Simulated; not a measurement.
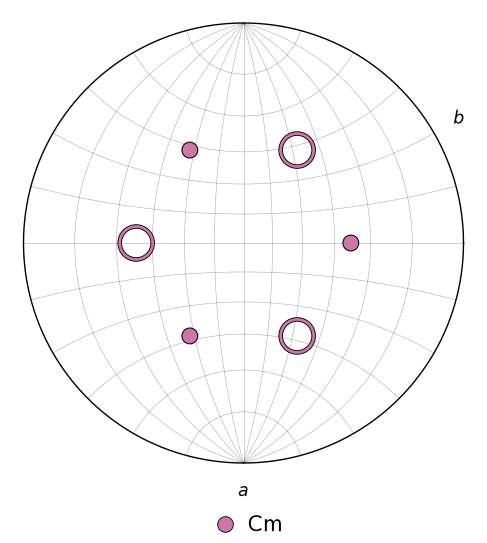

Crystal: Cm₂Te₃, the end point of a relaxation at fixed volume with DFT PBE, scalar-relativistic, plane waves, PAW; the starting structure was generated, so it need not be a known form of this composition. Directions from one tellurium atom at (0, 0, 0) to its bonded neighbours, in stereographic projection down c (filled: above the plane of the page or in it, open: below). All values are computed from the atomic coordinates in the standard setting (tolerance 0.002 Å).

Neighbours are counted up to 3.75 Å for Cm.

```
Cm Te
1.0
     4.47983    0.00000    0.00000
    -2.23991    3.87964    0.00000
     0.00000    0.00000   33.25677
Cm Te
6 9
Direct
  0.66667 0.33333 0.72742
  0.66667 0.33333 0.93925
  0.33333 0.66667 0.06075
  0.33333 0.66667 0.27258
  0.00000 0.00000 0.39408
  0.00000 0.00000 0.60592
  0.00000 0.00000 0.00000
  0.33333 0.66667 0.89137
  0.00000 0.00000 0.77529
  0.66667 0.33333 0.33333
  0.00000 0.00000 0.22471
  0.66667 0.33333 0.10863
  0.33333 0.66667 0.66667
  0.66667 0.33333 0.55804
  0.33333 0.66667 0.44196
```

How many neighbours are there, and at what angles?

6: 6 Cm at 3.28 Å. Angles between bonds: 86° (6×), 94° (6×), 180° (3×).

What is the site's symmetry in the crystal?

Point group -3m (D3d), order 12: one threefold axis, three twofold axes, three mirror planes, an inversion centre. In No. 166, R-3m, hexagonal axes this is Wyckoff position 3a.

Time and hardware: the PBE fixed-volume relaxation behind this (5 atoms in its input) took 2.1 min (wall time) on 4 threads (processor not recorded). The program was a development build.
